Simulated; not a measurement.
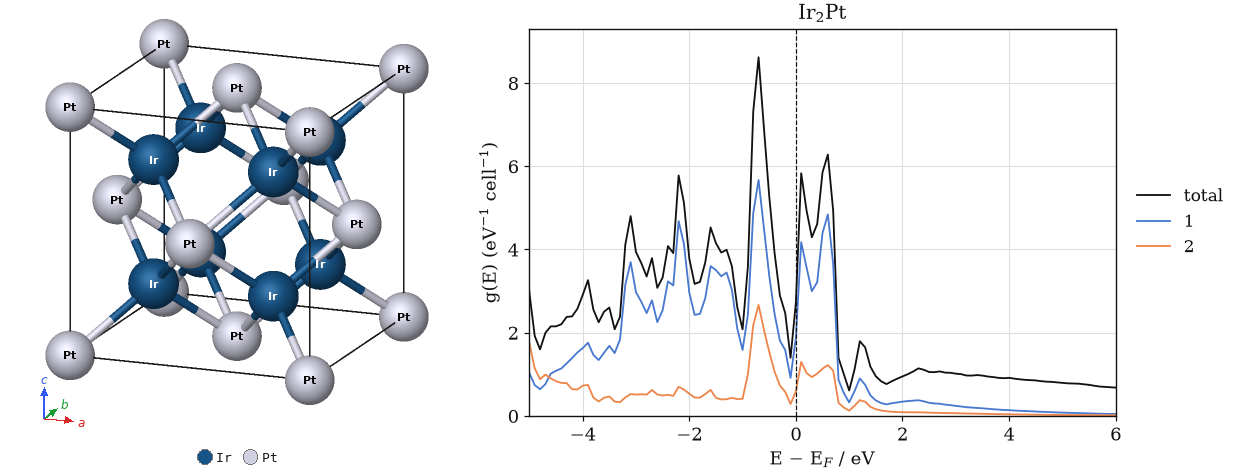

Density of states, beside the structure. Energies are counted from the Fermi level. The partial curves are projected on Löwdin-orthogonalised atomic shells.

Structure: Ir₂Pt, space group Fm-3m, 3 atoms in the cell.

Computed with an electronic-structure code: DFT PBE, scalar-relativistic, plane waves, PAW, no spin polarisation, 14×14×14 k mesh, 420 eV cutoff.

**Assign each number in the legend. The candidates: Ir 5d, Pt 5d.**

1 is Ir 5d; 2 is Pt 5d.

**Metal or insulator, and how many states lie at the Fermi level?**

It is a metal. The density of states at the Fermi level isn't well fixed here: it changes fast, and within 0.3 eV it runs from 1.4 to 5.8 per eV and cell.

The structure is an invented one, so it need not be a known or stable phase. Spin-orbit coupling is left out, which matters for Pt and Ir.

Run time: the PBE single point behind this (3 atoms in its input) took 75 s of wall time on one thread of Intel Xeon Platinum 8175M (Skylake/Cascade Lake), with a peak memory of 0.5 GiB. The host was shared, and the program was a development build.
